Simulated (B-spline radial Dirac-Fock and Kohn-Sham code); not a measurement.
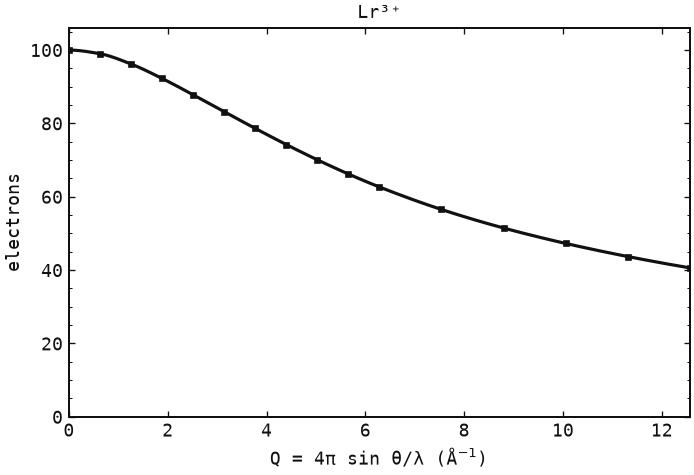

The X-ray form factor f against Q. It refers to lawrencium in charge state +3 (Lr³⁺), configuration [Rn] 5f12 7s2, which is not the ground configuration. Level of theory: the spherical Dirac–Fock density (average of configuration); calculated with a B-spline radial atomic code.

**How many electrons does the species have?**

100, the value of f at zero angle.

**What is f at Q = 12.6 Å⁻¹?**

40.6 electrons.

**Where has f fallen to half its forward value?**

Near Q = 9.23 Å⁻¹.
